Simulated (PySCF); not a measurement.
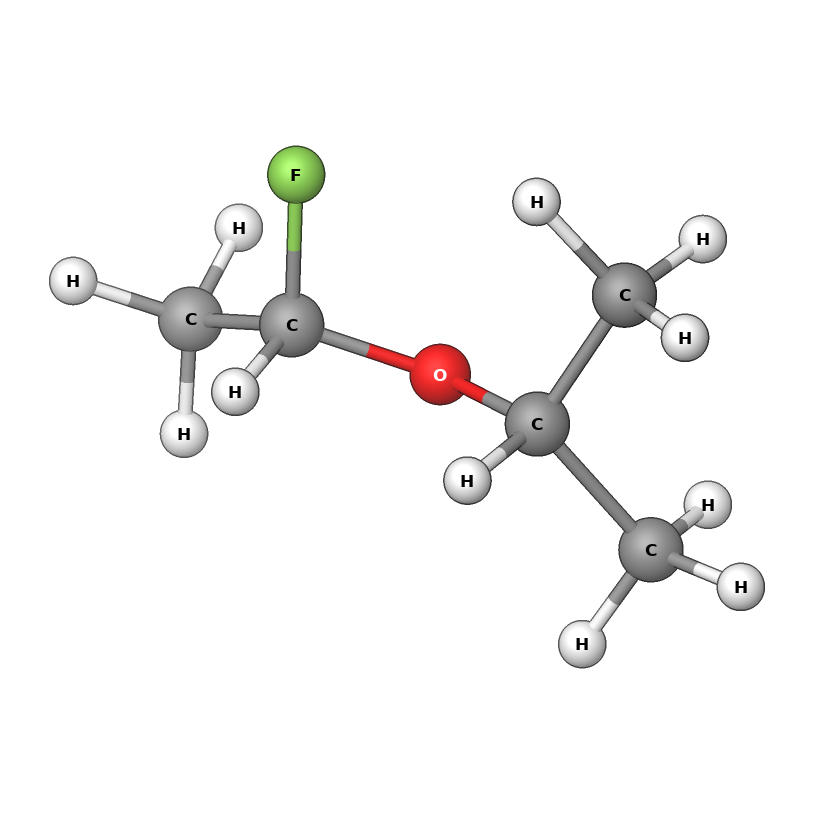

Rendered structure (ball-and-stick style).

Geometry: a frame of a GFN2-xTB molecular-dynamics simulation, not a minimum.

Description:

Formula C₅H₁₁FO. Its SMILES string is `CC(C)O[C@H](C)F`. It has no ring. Among its groups: ether, C–F bond. Coordination: 5 C tetrahedral; 1 O bent.

The PBE0/pcSseg-1 NMR shielding run behind this (18 atoms in its input) took 59 s on one thread (processor not recorded).
